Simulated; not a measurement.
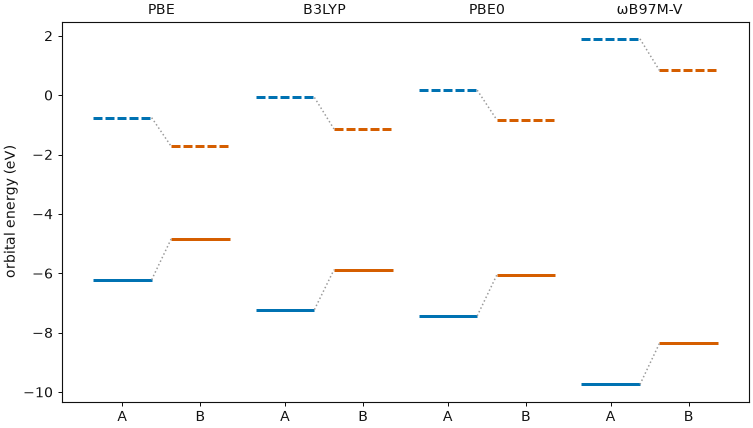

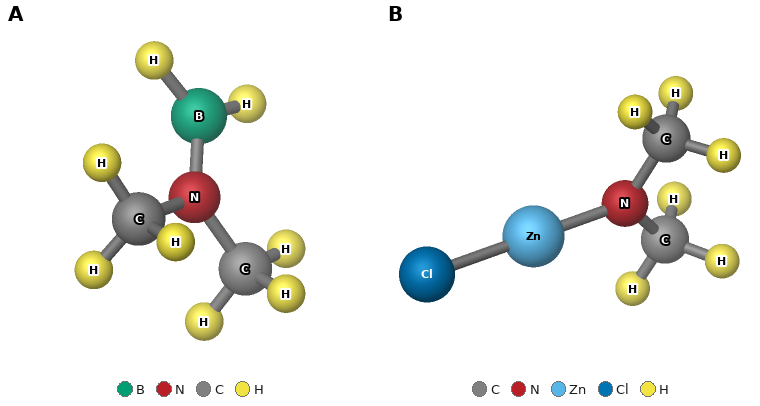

One change: A, C₂H₈BN (SMILES BN(C)C), becomes B, C₂H₆ClNZn (SMILES C[N](C)[Zn][Cl]). BH₂ on N is replaced by ZnCl (bound through Zn). HOMO (solid) and LUMO (dashed) computed in def2-TZVPP at PBE0-D4/def2-TZVP geometries, both minima by their frequencies, gas phase. Empty levels above zero depend strongly on the basis.

Q: What does the change do to HOMO and LUMO?

A: PBE: the HOMO rises by 1.38 eV, the LUMO falls by 0.97 eV, and the separation goes from 5.46 to 3.12 eV. B3LYP: the HOMO rises by 1.34 eV, the LUMO falls by 1.06 eV, and the separation goes from 7.15 to 4.74 eV. PBE0: the HOMO rises by 1.37 eV, the LUMO falls by 1.00 eV, and the separation goes from 7.60 to 5.24 eV. ωB97M-V: the HOMO rises by 1.39 eV, the LUMO falls by 1.06 eV, and the separation goes from 11.64 to 9.19 eV.

Q: Do the functionals agree on the effect?

A: They agree on the direction for both levels; the HOMO shift lies between 1.34 and 1.39 eV and the LUMO shift between −1.06 and −0.97 eV, while the separations themselves differ by up to 6.2 eV between functionals.

Caveats: one conformer of each flexible molecule.
